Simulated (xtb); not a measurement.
# [B5H5O]2− ([closo-1-(OH)B5H4]2-): GFN2-xTB

Aim: the vertical singlet–triplet gap of [B5H5O]2− ([closo-1-(OH)B5H4]2-) at GFN2-xTB, from 2 runs. 

The calculation is run with xtb 6.7.1.

2 further runs of the same task are left out: 2 set aside as unsound or not needed.

**1. The structure to begin with**

[B5H5O]2−: 11 atoms, total charge -2, spin state singlet. The shape is that of a GFN2-xTB optimisation.

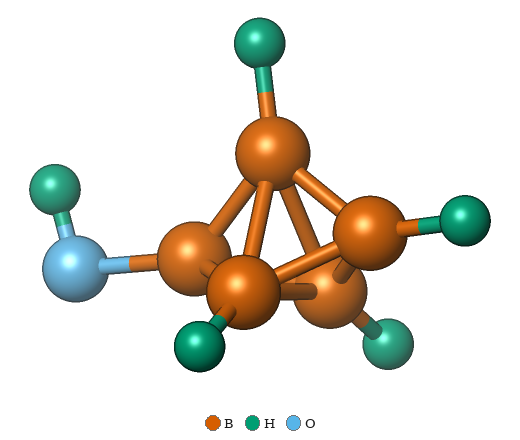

The structure, seen from a chosen angle (boron orange, hydrogen teal, oxygen blue).

**2. Energy and gradient at GFN2-xTB**

Contents of input.xyz:

```xyz
11
[closo-1-(OH)B5H4]2-
B     -0.05378000     0.45744000     0.91698000
B      0.48420000    -1.07939000    -0.01394000
B      0.55340000     0.43546000    -0.60549000
B     -0.93412000    -0.90755000     0.79400000
B     -0.99642000    -0.07240000    -0.61449000
H      0.12239000     1.29964000     1.88624000
H      1.25800000    -2.09075000    -0.12366000
O      1.55260000     1.39080000    -1.47983000
H      1.70588000     2.10183000    -0.85855000
H     -1.73219000    -1.64055000     1.53494000
H     -1.95996000     0.10547000    -1.43619000
```

The run is started by

```console
$ xtb --grad -c -2 --json -- input.xyz > xtb.out 2> xtb.err
```

The program printed:

```text
* xtb version 6.7.1
[...]
          :  # basis functions                  29          :
[...]
          :  # electrons                        28          :
[...]
          :  Hamiltonian                  GFN2-xTB          :
[...]
          :  net charge                         -2          :
          :  unpaired electrons                  0          :
[...]
   *** convergence criteria satisfied after 13 iterations ***
[...]
         ::                     SUMMARY                     ::
         :::::::::::::::::::::::::::::::::::::::::::::::::::::
         :: total energy             -12.824739318507 Eh    ::
         :: gradient norm              0.000461432003 Eh/a0 ::
         :: HOMO-LUMO gap              4.297793104715 eV    ::
         ::.................................................::
         :: SCC energy               -12.922644864685 Eh    ::
         :: -> isotropic ES            0.569419134484 Eh    ::
         :: -> anisotropic ES          0.022184654278 Eh    ::
         :: -> anisotropic XC         -0.000792935007 Eh    ::
         :: -> dispersion             -0.013581124309 Eh    ::
         :: repulsion energy           0.097905546178 Eh    ::
         :: add. restraining           0.000000000000 Eh    ::
         :: total charge              -2.000000000000 e     ::
         :::::::::::::::::::::::::::::::::::::::::::::::::::::
[...]
        14        2.0000            0.1328432               3.6148 (HOMO)
        15                          0.2907842               7.9126 (LUMO)
[...]
     #   Z          covCN         q      C6AA      α(0)
     1   5          4.380     0.035    22.096     7.574
     2   5          4.385     0.036    22.089     7.573
     3   5          3.634     0.044    21.471     7.557
     4   5          3.729    -0.024    23.094     7.764
     5   5          4.385     0.036    22.092     7.573
     6   1          0.837    -0.397    49.962    11.083
     7   1          0.861    -0.377    42.035    10.156
     8   8          1.520    -0.712    28.137     7.154
     9   1          0.806     0.159     1.353     1.827
    10   1          0.812    -0.421    61.247    12.287
    11   1          0.860    -0.378    42.261    10.183
[...]
     #   Z sym  total        # sym  WBO       # sym  WBO       # sym  WBO
 ---------------------------------------------------------------------------
     1   5      3.584 --     4      0.946     3      0.913     6      0.810
                             5      0.433     2      0.432
     2   5      3.590 --     3      0.946     4      0.917     7      0.826
                             1      0.432     5      0.420
     3   5      3.571 --     2      0.946     5      0.938     1      0.913
                             8      0.677
     4   5      3.691 --     1      0.946     5      0.925     2      0.917
                            10      0.806
     5   5      3.589 --     3      0.938     4      0.925    11      0.826
                             1      0.433     2      0.420
     6   1      0.842 --     1      0.810
     7   1      0.858 --     2      0.826
     8   8      1.691 --     9      0.967     3      0.677
[...]
molecular dipole:
                 x           y           z       tot (Debye)
 q only:        0.263       0.535       0.142
   full:        0.362       0.777       0.254       2.273
molecular quadrupole (traceless):
[...]
          | TOTAL ENERGY              -12.824739318507 Eh   |
          | GRADIENT NORM               0.000461432003 Eh/α |
          | HOMO-LUMO GAP               4.297793104715 eV   |
           -------------------------------------------------
[...]
```

Standard error:

```text
normal termination of xtb
```

Wall time 0.034 s (1 thread of Arm Neoverse N1, shared host).

**3. The triplet at the same level**

Contents of .CHRG:

```
-2
```

Contents of .UHF:

```
2
```

Contents of start.xyz:

```xyz
11

B     -0.05378000     0.45744000     0.91698000
B      0.48420000    -1.07939000    -0.01394000
B      0.55340000     0.43546000    -0.60549000
B     -0.93412000    -0.90755000     0.79400000
B     -0.99642000    -0.07240000    -0.61449000
H      0.12239000     1.29964000     1.88624000
H      1.25800000    -2.09075000    -0.12366000
O      1.55260000     1.39080000    -1.47983000
H      1.70588000     2.10183000    -0.85855000
H     -1.73219000    -1.64055000     1.53494000
H     -1.95996000     0.10547000    -1.43619000
```

The run is started by

```console
$ xtb start.xyz --gfn 2 --grad | tee out.txt
```

The program printed:

```text
* xtb version 6.7.1
[...]
          :  # basis functions                  29          :
[...]
          :  # electrons                        28          :
[...]
          :  Hamiltonian                  GFN2-xTB          :
[...]
          :  net charge                         -2          :
          :  unpaired electrons                  2          :
[...]
   *** convergence criteria satisfied after 23 iterations ***
[...]
         ::                     SUMMARY                     ::
         :::::::::::::::::::::::::::::::::::::::::::::::::::::
         :: total energy             -12.668236727570 Eh    ::
         :: gradient norm              0.108825043651 Eh/a0 ::
         :: HOMO-LUMO gap              0.117853566846 eV    ::
         ::.................................................::
         :: SCC energy               -12.766142273748 Eh    ::
         :: -> isotropic ES            0.562119328161 Eh    ::
         :: -> anisotropic ES          0.017073512528 Eh    ::
         :: -> anisotropic XC         -0.000086676410 Eh    ::
         :: -> dispersion             -0.013938117222 Eh    ::
         :: repulsion energy           0.097905546178 Eh    ::
         :: add. restraining           0.000000000000 Eh    ::
         :: total charge              -2.000000000000 e     ::
         :::::::::::::::::::::::::::::::::::::::::::::::::::::
[...]
        15        0.9072            0.2857326               7.7752 (HOMO)
        16        0.0928            0.2900636               7.8930 (LUMO)
[...]
     #   Z          covCN         q      C6AA      α(0)
     1   5          4.380     0.022    22.332     7.614
     2   5          4.385     0.035    22.106     7.576
     3   5          3.634     0.063    21.138     7.498
     4   5          3.729    -0.003    22.693     7.696
     5   5          4.385     0.032    22.153     7.584
     6   1          0.837    -0.406    53.627    11.482
     7   1          0.861    -0.390    46.902    10.728
     8   8          1.520    -0.709    28.041     7.142
     9   1          0.806     0.163     1.327     1.810
    10   1          0.812    -0.418    60.002    12.162
    11   1          0.860    -0.389    46.446    10.676
[...]
     #   Z sym  total        # sym  WBO       # sym  WBO       # sym  WBO
 ---------------------------------------------------------------------------
     1   5      3.335 --     6      0.803     4      0.706     3      0.695
                             5      0.632     2      0.469
     2   5      3.443 --     3      0.924     4      0.898     7      0.808
                             1      0.469     5      0.302
     3   5      3.214 --     2      0.924     5      0.828     1      0.695
                             8      0.686
     4   5      3.299 --     2      0.898     5      0.808    10      0.808
                             1      0.706
     5   5      3.419 --     3      0.828    11      0.814     4      0.808
                             1      0.632     2      0.302
     6   1      0.831 --     1      0.803
     7   1      0.843 --     2      0.808
     8   8      1.688 --     9      0.963     3      0.686
[...]
molecular dipole:
                 x           y           z       tot (Debye)
 q only:        0.277       0.552       0.128
   full:        0.329       0.933       0.356       2.673
molecular quadrupole (traceless):
[...]
          | TOTAL ENERGY              -12.668236727570 Eh   |
          | GRADIENT NORM               0.108825043651 Eh/α |
          | HOMO-LUMO GAP               0.117853566846 eV   |
           -------------------------------------------------
[...]
```

Standard error:

```text
normal termination of xtb
```

Run time: 0.038 s. Hardware: 1 thread of Arm Neoverse N1, shared host.

**4. What came out**

At GFN2-xTB:

```
                                        quantity          value
                           singlet: total energy   -12.82474 Eh
                            singlet: HOMO energy        3.61 eV
                            singlet: LUMO energy        7.91 eV
                          singlet: HOMO–LUMO gap        4.30 eV
                      singlet: dispersion energy  -35.66 kJ/mol
               singlet: largest force on an atom     0.011 eV/Å
         singlet: mean polarisability (D4 model)     90.7 bohr³
                           triplet: total energy   -12.66824 Eh
            triplet: HOMO energy (partly filled)        7.78 eV
                            triplet: LUMO energy        7.89 eV
                      triplet: dispersion energy  -36.59 kJ/mol
               triplet: largest force on an atom     2.726 eV/Å
         triplet: mean polarisability (D4 model)     92.0 bohr³
vertical energy of the triplet above the singlet       4.259 eV
```

**Reading.** The method runs without spin polarisation, so open shells lack the exchange term that lowers high spin: such gaps come out too high and can have the wrong sign. At this shape the triplet lies 4.26 eV (98 kcal/mol) above the singlet. For an anion a state so high probably lies above electron detachment. The HOMO (singlet) lies at positive energy, 3.61 eV: the electron is unbound at this level or held by a compact basis; values depend on the basis. Mulliken charges (triplet) run from -0.71 on O8 to +0.16 on H9. The HOMO (triplet) lies at positive energy, 7.78 eV: the electron is unbound at this level or held by a compact basis; values depend on the basis.
